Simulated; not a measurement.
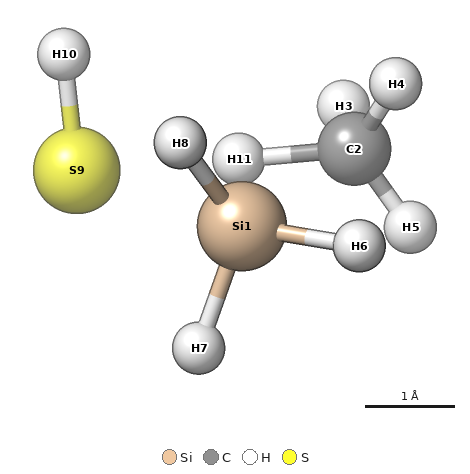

Figure 1. The input geometry (ball-and-stick view, seen at a tilt; atoms are numbered from 1 in the order of the input).

**Molecular dynamics, with input and output: CH₈SSi (part 1 of 4)**

The run: molecular dynamics of CH₈SSi. Method and program: RKS B3LYP/6-31G*.

It belongs to a series of runs on one base structure; here: dynamics from the highest image of the converged band. Figures and captions count atoms from 1; the log counts them from 0 in places.

Output
```
Engine: dft, aarch64-unknown-linux-gnu
Functional definition: B3LYP
  parameter a0 = 0.2
  parameter ax = 0.72
  parameter ac = 0.81
  exchange = (1 - a0 - ax)*slater_x + ax*b88_x + a0*exact_x
  correlation = (1 - ac)*vwn_rpa_c + ac*lyp_c
785 factors; integrals over basis functions are off by at most 7.7e-4 eV
mean field evaluation 1: about -19874.5922 eV, gradient 3.7e1 eV
mean field evaluation 2: about -19873.7521 eV, gradient 4.0e1 eV
mean field evaluation 4: about -19877.9459 eV, gradient 1.8e0 eV
mean field evaluation 8: about -19877.9677 eV, gradient 5.5e-2 eV
mean field -19877.96772360 eV, -730.5018400720 hartree, gradient 1.8e-5 eV, S^2 0.000000; 0 other end points of the search recorded, 0 dependent functions left out
the calculation of the forces begins
reference -19877.96795523 eV, -730.5018485841 hartree; 22, 22 occupied and 47, 47 virtual orbitals, 785 factors
md step     0: t =     0.00 fs  T =   100.0 K  F+E_penalty+E_count = -19877.96772360 eV  E_kin = 0.116334 eV  conserved = -19877.85138960 eV  (25 SCF iters)
these checks for a lower state are left out or cut short: starts, cluster_reference, orbital_swaps, neighbouring_geometries, increment
785 factors; integrals over basis functions are off by at most 7.7e-4 eV
mean field evaluation 16: about -19877.9536 eV, gradient 4.4e-1 eV
mean field -19877.96615450 eV, -730.5017824086 hartree, gradient 9.1e-6 eV, S^2 0.000000; 0 other end points of the search recorded, 0 dependent functions left out
the calculation of the forces begins
reference -19877.96638606 eV, -730.5017909180 hartree; 22, 22 occupied and 47, 47 virtual orbitals, 785 factors
md step     1: t =     0.50 fs  T =    98.7 K  F+E_penalty+E_count = -19877.96615450 eV  E_kin = 0.114779 eV  conserved = -19877.85137516 eV  (24 SCF iters)
[... from here on the SCF iterations and repeated set-up lines of each step are left out, up to the last step ...]
md step     2: t =     1.00 fs  T =    95.2 K  F+E_penalty+E_count = -19877.96202640 eV  E_kin = 0.110694 eV  conserved = -19877.85133240 eV  (24 SCF iters)
md step     3: t =     1.50 fs  T =    90.0 K  F+E_penalty+E_count = -19877.95601624 eV  E_kin = 0.104744 eV  conserved = -19877.85127262 eV  (24 SCF iters)
md step     4: t =     2.00 fs  T =    84.1 K  F+E_penalty+E_count = -19877.94907306 eV  E_kin = 0.097863 eV  conserved = -19877.85120960 eV  (24 SCF iters)
md step     5: t =     2.50 fs  T =    78.3 K  F+E_penalty+E_count = -19877.94220097 eV  E_kin = 0.091045 eV  conserved = -19877.85115627 eV  (23 SCF iters)
md step     6: t =     3.00 fs  T =    73.2 K  F+E_penalty+E_count = -19877.93625317 eV  E_kin = 0.085131 eV  conserved = -19877.85112200 eV  (23 SCF iters)
md step     7: t =     3.50 fs  T =    69.3 K  F+E_penalty+E_count = -19877.93177954 eV  E_kin = 0.080668 eV  conserved = -19877.85111149 eV  (23 SCF iters)
md step     8: t =     4.00 fs  T =    66.9 K  F+E_penalty+E_count = -19877.92895304 eV  E_kin = 0.077829 eV  conserved = -19877.85112364 eV  (24 SCF iters)
md step     9: t =     4.50 fs  T =    65.7 K  F+E_penalty+E_count = -19877.92758784 eV  E_kin = 0.076436 eV  conserved = -19877.85115194 eV  (24 SCF iters)
md step    10: t =     5.00 fs  T =    65.4 K  F+E_penalty+E_count = -19877.92724314 eV  E_kin = 0.076057 eV  conserved = -19877.85118609 eV  (24 SCF iters)
md step    11: t =     5.50 fs  T =    65.5 K  F+E_penalty+E_count = -19877.92738769 eV  E_kin = 0.076173 eV  conserved = -19877.85121421 eV  (24 SCF iters)
md step    12: t =     6.00 fs  T =    65.6 K  F+E_penalty+E_count = -19877.92758397 eV  E_kin = 0.076357 eV  conserved = -19877.85122687 eV  (24 SCF iters)
md step    13: t =     6.50 fs  T =    65.7 K  F+E_penalty+E_count = -19877.92763556 eV  E_kin = 0.076416 eV  conserved = -19877.85121978 eV  (24 SCF iters)
md step    14: t =     7.00 fs  T =    65.7 K  F+E_penalty+E_count = -19877.92764969 eV  E_kin = 0.076453 eV  conserved = -19877.85119683 eV  (24 SCF iters)
md step    15: t =     7.50 fs  T =    66.0 K  F+E_penalty+E_count = -19877.92798384 eV  E_kin = 0.076816 eV  conserved = -19877.85116741 eV  (23 SCF iters)
md step    16: t =     8.00 fs  T =    67.0 K  F+E_penalty+E_count = -19877.92909844 eV  E_kin = 0.077955 eV  conserved = -19877.85114355 eV  (23 SCF iters)
md step    17: t =     8.50 fs  T =    69.0 K  F+E_penalty+E_count = -19877.93137171 eV  E_kin = 0.080237 eV  conserved = -19877.85113460 eV  (23 SCF iters)
md step    18: t =     9.00 fs  T =    72.0 K  F+E_penalty+E_count = -19877.93495716 eV  E_kin = 0.083814 eV  conserved = -19877.85114325 eV  (23 SCF iters)
md step    19: t =     9.50 fs  T =    76.1 K  F+E_penalty+E_count = -19877.93974191 eV  E_kin = 0.088577 eV  conserved = -19877.85116521 eV  (23 SCF iters)
md step    20: t =    10.00 fs  T =    81.0 K  F+E_penalty+E_count = -19877.94541204 eV  E_kin = 0.094220 eV  conserved = -19877.85119227 eV  (23 SCF iters)
md step    21: t =    10.50 fs  T =    86.3 K  F+E_penalty+E_count = -19877.95158016 eV  E_kin = 0.100364 eV  conserved = -19877.85121655 eV  (25 SCF iters)
md step    22: t =    11.00 fs  T =    91.7 K  F+E_penalty+E_count = -19877.95790980 eV  E_kin = 0.106677 eV  conserved = -19877.85123318 eV  (23 SCF iters)
md step    23: t =    11.50 fs  T =    97.1 K  F+E_penalty+E_count = -19877.96418985 eV  E_kin = 0.112948 eV  conserved = -19877.85124164 eV  (23 SCF iters)
md step    24: t =    12.00 fs  T =   102.4 K  F+E_penalty+E_count = -19877.97034571 eV  E_kin = 0.119101 eV  conserved = -19877.85124441 eV  (24 SCF iters)
md step    25: t =    12.50 fs  T =   107.6 K  F+E_penalty+E_count = -19877.97640622 eV  E_kin = 0.125163 eV  conserved = -19877.85124329 eV  (24 SCF iters)
md step    26: t =    13.00 fs  T =   112.8 K  F+E_penalty+E_count = -19877.98246413 eV  E_kin = 0.131224 eV  conserved = -19877.85124036 eV  (24 SCF iters)
md step    27: t =    13.50 fs  T =   118.1 K  F+E_penalty+E_count = -19877.98864624 eV  E_kin = 0.137411 eV  conserved = -19877.85123532 eV  (24 SCF iters)
md step    28: t =    14.00 fs  T =   123.7 K  F+E_penalty+E_count = -19877.99510837 eV  E_kin = 0.143881 eV  conserved = -19877.85122702 eV  (23 SCF iters)
md step    29: t =    14.50 fs  T =   129.6 K  F+E_penalty+E_count = -19878.00204233 eV  E_kin = 0.150827 eV  conserved = -19877.85121541 eV  (23 SCF iters)
md step    30: t =    15.00 fs  T =   136.2 K  F+E_penalty+E_count = -19878.00967640 eV  E_kin = 0.158475 eV  conserved = -19877.85120114 eV  (23 SCF iters)
md step    31: t =    15.50 fs  T =   143.6 K  F+E_penalty+E_count = -19878.01826112 eV  E_kin = 0.167075 eV  conserved = -19877.85118654 eV  (23 SCF iters)
md step    32: t =    16.00 fs  T =   152.0 K  F+E_penalty+E_count = -19878.02803933 eV  E_kin = 0.176865 eV  conserved = -19877.85117390 eV  (23 SCF iters)
md step    33: t =    16.50 fs  T =   161.7 K  F+E_penalty+E_count = -19878.03922002 eV  E_kin = 0.188057 eV  conserved = -19877.85116347 eV  (23 SCF iters)
md step    34: t =    17.00 fs  T =   172.6 K  F+E_penalty+E_count = -19878.05197758 eV  E_kin = 0.200824 eV  conserved = -19877.85115364 eV  (23 SCF iters)
md step    35: t =    17.50 fs  T =   185.1 K  F+E_penalty+E_count = -19878.06647815 eV  E_kin = 0.215336 eV  conserved = -19877.85114222 eV  (23 SCF iters)
md step    36: t =    18.00 fs  T =   199.2 K  F+E_penalty+E_count = -19878.08290995 eV  E_kin = 0.231780 eV  conserved = -19877.85112947 eV  (23 SCF iters)
md step    37: t =    18.50 fs  T =   215.2 K  F+E_penalty+E_count = -19878.10147684 eV  E_kin = 0.250358 eV  conserved = -19877.85111899 eV  (23 SCF iters)
md step    38: t =    19.00 fs  T =   233.1 K  F+E_penalty+E_count = -19878.12233633 eV  E_kin = 0.271218 eV  conserved = -19877.85111803 eV  (23 SCF iters)
md step    39: t =    19.50 fs  T =   253.0 K  F+E_penalty+E_count = -19878.14549791 eV  E_kin = 0.294367 eV  conserved = -19877.85113139 eV  (23 SCF iters)
md step    40: t =    20.00 fs  T =   274.7 K  F+E_penalty+E_count = -19878.17074941 eV  E_kin = 0.319591 eV  conserved = -19877.85115867 eV  (23 SCF iters)
md step    41: t =    20.50 fs  T =   297.8 K  F+E_penalty+E_count = -19878.19766724 eV  E_kin = 0.346475 eV  conserved = -19877.85119245 eV  (23 SCF iters)
md step    42: t =    21.00 fs  T =   321.9 K  F+E_penalty+E_count = -19878.22573081 eV  E_kin = 0.374509 eV  conserved = -19877.85122137 eV  (23 SCF iters)
md step    43: t =    21.50 fs  T =   346.6 K  F+E_penalty+E_count = -19878.25449824 eV  E_kin = 0.403263 eV  conserved = -19877.85123514 eV  (25 SCF iters)
md step    44: t =    22.00 fs  T =   371.8 K  F+E_penalty+E_count = -19878.28376702 eV  E_kin = 0.432538 eV  conserved = -19877.85122873 eV  (23 SCF iters)
md step    45: t =    22.50 fs  T =   397.5 K  F+E_penalty+E_count = -19878.31365011 eV  E_kin = 0.462445 eV  conserved = -19877.85120502 eV  (23 SCF iters)
md step    46: t =    23.00 fs  T =   424.1 K  F+E_penalty+E_count = -19878.34453489 eV  E_kin = 0.493362 eV  conserved = -19877.85117318 eV  (23 SCF iters)
md step    47: t =    23.50 fs  T =   452.0 K  F+E_penalty+E_count = -19878.37694331 eV  E_kin = 0.525798 eV  conserved = -19877.85114534 eV  (23 SCF iters)
md step    48: t =    24.00 fs  T =   481.6 K  F+E_penalty+E_count = -19878.41134653 eV  E_kin = 0.560214 eV  conserved = -19877.85113214 eV  (24 SCF iters)
md step    49: t =    24.50 fs  T =   513.1 K  F+E_penalty+E_count = -19878.44800367 eV  E_kin = 0.596865 eV  conserved = -19877.85113824 eV  (24 SCF iters)
md step    50: t =    25.00 fs  T =   546.5 K  F+E_penalty+E_count = -19878.48688965 eV  E_kin = 0.635730 eV  conserved = -19877.85115991 eV  (24 SCF iters)
md step    51: t =    25.50 fs  T =   581.6 K  F+E_penalty+E_count = -19878.52774912 eV  E_kin = 0.676563 eV  conserved = -19877.85118597 eV  (24 SCF iters)
md step    52: t =    26.00 fs  T =   618.1 K  F+E_penalty+E_count = -19878.57026537 eV  E_kin = 0.719063 eV  conserved = -19877.85120190 eV  (24 SCF iters)
md step    53: t =    26.50 fs  T =   655.9 K  F+E_penalty+E_count = -19878.61427785 eV  E_kin = 0.763081 eV  conserved = -19877.85119646 eV  (24 SCF iters)
md step    54: t =    27.00 fs  T =   695.2 K  F+E_penalty+E_count = -19878.65994384 eV  E_kin = 0.808775 eV  conserved = -19877.85116908 eV  (24 SCF iters)
md step    55: t =    27.50 fs  T =   736.3 K  F+E_penalty+E_count = -19878.70774407 eV  E_kin = 0.856613 eV  conserved = -19877.85113086 eV  (24 SCF iters)
md step    56: t =    28.00 fs  T =   779.8 K  F+E_penalty+E_count = -19878.75831099 eV  E_kin = 0.907211 eV  conserved = -19877.85109980 eV  (24 SCF iters)
md step    57: t =    28.50 fs  T =   826.1 K  F+E_penalty+E_count = -19878.81215767 eV  E_kin = 0.961067 eV  conserved = -19877.85109071 eV  (23 SCF iters)
md step    58: t =    29.00 fs  T =   875.4 K  F+E_penalty+E_count = -19878.86945364 eV  E_kin = 1.018346 eV  conserved = -19877.85110787 eV  (23 SCF iters)
md step    59: t =    29.50 fs  T =   927.3 K  F+E_penalty+E_count = -19878.92996096 eV  E_kin = 1.078817 eV  conserved = -19877.85114435 eV  (23 SCF iters)
md step    60: t =    30.00 fs  T =   981.6 K  F+E_penalty+E_count = -19878.99314109 eV  E_kin = 1.141955 eV  conserved = -19877.85118650 eV  (23 SCF iters)
md step    61: t =    30.50 fs  T =  1037.6 K  F+E_penalty+E_count = -19879.05835597 eV  E_kin = 1.207133 eV  conserved = -19877.85122259 eV  (23 SCF iters)
md step    62: t =    31.00 fs  T =  1095.0 K  F+E_penalty+E_count = -19879.12505753 eV  E_kin = 1.273812 eV  conserved = -19877.85124542 eV  (23 SCF iters)
md step    63: t =    31.50 fs  T =  1153.3 K  F+E_penalty+E_count = -19879.19291093 eV  E_kin = 1.341658 eV  conserved = -19877.85125244 eV  (23 SCF iters)
md step    64: t =    32.00 fs  T =  1212.5 K  F+E_penalty+E_count = -19879.26183989 eV  E_kin = 1.410594 eV  conserved = -19877.85124559 eV  (23 SCF iters)
md step    65: t =    32.50 fs  T =  1272.9 K  F+E_penalty+E_count = -19879.33199871 eV  E_kin = 1.480768 eV  conserved = -19877.85123066 eV  (24 SCF iters)
md step    66: t =    33.00 fs  T =  1334.5 K  F+E_penalty+E_count = -19879.40367809 eV  E_kin = 1.552461 eV  conserved = -19877.85121705 eV  (23 SCF iters)
md step    67: t =    33.50 fs  T =  1397.6 K  F+E_penalty+E_count = -19879.47715417 eV  E_kin = 1.625938 eV  conserved = -19877.85121580 eV  (23 SCF iters)
md step    68: t =    34.00 fs  T =  1462.4 K  F+E_penalty+E_count = -19879.55251106 eV  E_kin = 1.701274 eV  conserved = -19877.85123710 eV  (23 SCF iters)
md step    69: t =    34.50 fs  T =  1528.5 K  F+E_penalty+E_count = -19879.62948568 eV  E_kin = 1.778201 eV  conserved = -19877.85128512 eV  (23 SCF iters)
md step    70: t =    35.00 fs  T =  1595.4 K  F+E_penalty+E_count = -19879.70740133 eV  E_kin = 1.856045 eV  conserved = -19877.85135598 eV  (23 SCF iters)
md step    71: t =    35.50 fs  T =  1662.3 K  F+E_penalty+E_count = -19879.78523389 eV  E_kin = 1.933798 eV  conserved = -19877.85143554 eV  (26 SCF iters)
md step    72: t =    36.00 fs  T =  1728.1 K  F+E_penalty+E_count = -19879.86182595 eV  E_kin = 2.010321 eV  conserved = -19877.85150484 eV  (27 SCF iters)
md step    73: t =    36.50 fs  T =  1791.9 K  F+E_penalty+E_count = -19879.93618552 eV  E_kin = 2.084641 eV  conserved = -19877.85154422 eV  (27 SCF iters)
md step    74: t =    37.00 fs  T =  1853.5 K  F+E_penalty+E_count = -19880.00776617 eV  E_kin = 2.156220 eV  conserved = -19877.85154616 eV  (27 SCF iters)
md step    75: t =    37.50 fs  T =  1912.6 K  F+E_penalty+E_count = -19880.07657806 eV  E_kin = 2.225059 eV  conserved = -19877.85151905 eV  (27 SCF iters)
md step    76: t =    38.00 fs  T =  1969.8 K  F+E_penalty+E_count = -19880.14305700 eV  E_kin = 2.291573 eV  conserved = -19877.85148429 eV  (27 SCF iters)
md step    77: t =    38.50 fs  T =  2025.4 K  F+E_penalty+E_count = -19880.20774320 eV  E_kin = 2.356279 eV  conserved = -19877.85146372 eV  (27 SCF iters)
md step    78: t =    39.00 fs  T =  2079.8 K  F+E_penalty+E_count = -19880.27095665 eV  E_kin = 2.419490 eV  conserved = -19877.85146640 eV  (27 SCF iters)
md step    79: t =    39.50 fs  T =  2132.8 K  F+E_penalty+E_count = -19880.33266601 eV  E_kin = 2.481182 eV  conserved = -19877.85148365 eV  (27 SCF iters)
md step    80: t =    40.00 fs  T =  2184.3 K  F+E_penalty+E_count = -19880.39261374 eV  E_kin = 2.541115 eV  conserved = -19877.85149922 eV  (27 SCF iters)
md step    81: t =    40.50 fs  T =  2234.1 K  F+E_penalty+E_count = -19880.45056466 eV  E_kin = 2.599062 eV  conserved = -19877.85150226 eV  (27 SCF iters)
md step    82: t =    41.00 fs  T =  2282.2 K  F+E_penalty+E_count = -19880.50647565 eV  E_kin = 2.654981 eV  conserved = -19877.85149477 eV  (27 SCF iters)
md step    83: t =    41.50 fs  T =  2328.6 K  F+E_penalty+E_count = -19880.56047251 eV  E_kin = 2.708984 eV  conserved = -19877.85148830 eV  (27 SCF iters)
md step    84: t =    42.00 fs  T =  2373.5 K  F+E_penalty+E_count = -19880.61268255 eV  E_kin = 2.761189 eV  conserved = -19877.85149387 eV  (26 SCF iters)
md step    85: t =    42.50 fs  T =  2416.8 K  F+E_penalty+E_count = -19880.66306712 eV  E_kin = 2.811552 eV  conserved = -19877.85151496 eV  (28 SCF iters)
md step    86: t =    43.00 fs  T =  2458.3 K  F+E_penalty+E_count = -19880.71136482 eV  E_kin = 2.859819 eV  conserved = -19877.85154581 eV  (27 SCF iters)
md step    87: t =    43.50 fs  T =  2497.6 K  F+E_penalty+E_count = -19880.75716484 eV  E_kin = 2.905588 eV  conserved = -19877.85157653 eV  (28 SCF iters)
md step    88: t =    44.00 fs  T =  2534.5 K  F+E_penalty+E_count = -19880.80004404 eV  E_kin = 2.948444 eV  conserved = -19877.85159978 eV  (28 SCF iters)
md step    89: t =    44.50 fs  T =  2568.5 K  F+E_penalty+E_count = -19880.83967878 eV  E_kin = 2.988066 eV  conserved = -19877.85161287 eV  (28 SCF iters)
md step    90: t =    45.00 fs  T =  2599.6 K  F+E_penalty+E_count = -19880.87588913 eV  E_kin = 3.024272 eV  conserved = -19877.85161722 eV  (28 SCF iters)
md step    91: t =    45.50 fs  T =  2627.8 K  F+E_penalty+E_count = -19880.90862202 eV  E_kin = 3.057007 eV  conserved = -19877.85161550 eV  (28 SCF iters)
md step    92: t =    46.00 fs  T =  2653.0 K  F+E_penalty+E_count = -19880.93790863 eV  E_kin = 3.086298 eV  conserved = -19877.85161088 eV  (28 SCF iters)
md step    93: t =    46.50 fs  T =  2675.2 K  F+E_penalty+E_count = -19880.96382205 eV  E_kin = 3.112217 eV  conserved = -19877.85160503 eV  (28 SCF iters)
md step    94: t =    47.00 fs  T =  2694.7 K  F+E_penalty+E_count = -19880.98644615 eV  E_kin = 3.134846 eV  conserved = -19877.85160050 eV  (27 SCF iters)
md step    95: t =    47.50 fs  T =  2711.4 K  F+E_penalty+E_count = -19881.00583034 eV  E_kin = 3.154227 eV  conserved = -19877.85160309 eV  (28 SCF iters)
md step    96: t =    48.00 fs  T =  2725.2 K  F+E_penalty+E_count = -19881.02190677 eV  E_kin = 3.170287 eV  conserved = -19877.85161936 eV  (27 SCF iters)
md step    97: t =    48.50 fs  T =  2735.9 K  F+E_penalty+E_count = -19881.03439556 eV  E_kin = 3.182743 eV  conserved = -19877.85165269 eV  (27 SCF iters)
md step    98: t =    49.00 fs  T =  2743.0 K  F+E_penalty+E_count = -19881.04276333 eV  E_kin = 3.191065 eV  conserved = -19877.85169838 eV  (27 SCF iters)
md step    99: t =    49.50 fs  T =  2746.0 K  F+E_penalty+E_count = -19881.04630660 eV  E_kin = 3.194564 eV  conserved = -19877.85174229 eV  (28 SCF iters)
md step   100: t =    50.00 fs  T =  2744.3 K  F+E_penalty+E_count = -19881.04437442 eV  E_kin = 3.192609 eV  conserved = -19877.85176585 eV  (27 SCF iters)
md step   101: t =    50.50 fs  T =  2737.7 K  F+E_penalty+E_count = -19881.03665086 eV  E_kin = 3.184895 eV  conserved = -19877.85175548 eV  (27 SCF iters)
md step   102: t =    51.00 fs  T =  2726.3 K  F+E_penalty+E_count = -19881.02335342 eV  E_kin = 3.171642 eV  conserved = -19877.85171136 eV  (28 SCF iters)
md step   103: t =    51.50 fs  T =  2710.8 K  F+E_penalty+E_count = -19881.00522475 eV  E_kin = 3.153577 eV  conserved = -19877.85164815 eV  (24 SCF iters)
md step   104: t =    52.00 fs  T =  2692.0 K  F+E_penalty+E_count = -19880.98331083 eV  E_kin = 3.131725 eV  conserved = -19877.85158600 eV  (27 SCF iters)
md step   105: t =    52.50 fs  T =  2670.9 K  F+E_penalty+E_count = -19880.95864908 eV  E_kin = 3.107109 eV  conserved = -19877.85154058 eV  (28 SCF iters)
md step   106: t =    53.00 fs  T =  2648.0 K  F+E_penalty+E_count = -19880.93202727 eV  E_kin = 3.080511 eV  conserved = -19877.85151623 eV  (28 SCF iters)
md step   107: t =    53.50 fs  T =  2623.8 K  F+E_penalty+E_count = -19880.90391458 eV  E_kin = 3.052409 eV  conserved = -19877.85150532 eV  (27 SCF iters)
md step   108: t =    54.00 fs  T =  2598.6 K  F+E_penalty+E_count = -19880.87456326 eV  E_kin = 3.023067 eV  conserved = -19877.85149675 eV  (27 SCF iters)
md step   109: t =    54.50 fs  T =  2572.5 K  F+E_penalty+E_count = -19880.84418163 eV  E_kin = 2.992702 eV  conserved = -19877.85147990 eV  (27 SCF iters)
md step   110: t =    55.00 fs  T =  2545.8 K  F+E_penalty+E_count = -19880.81308450 eV  E_kin = 2.961632 eV  conserved = -19877.85145210 eV  (27 SCF iters)
md step   111: t =    55.50 fs  T =  2518.9 K  F+E_penalty+E_count = -19880.78174519 eV  E_kin = 2.930330 eV  conserved = -19877.85141505 eV  (27 SCF iters)
md step   112: t =    56.00 fs  T =  2492.3 K  F+E_penalty+E_count = -19880.75076573 eV  E_kin = 2.899389 eV  conserved = -19877.85137647 eV  (27 SCF iters)
md step   113: t =    56.50 fs  T =  2466.6 K  F+E_penalty+E_count = -19880.72078927 eV  E_kin = 2.869451 eV  conserved = -19877.85133816 eV  (30 SCF iters)
```

Cost: the B3LYP/6-31G* dynamics run behind this (11 atoms in its input) needed 11 min (wall time) on one thread of Arm Neoverse V1, with a peak memory of 0.13 GiB. Launch command: `dft run input.yaml --threads 1 --pin off --max-ram 2048MiB --backend cpu --events-out ev --progress --plain --runs-dir out`. The host was shared, so the time is rough. The program was a development build.
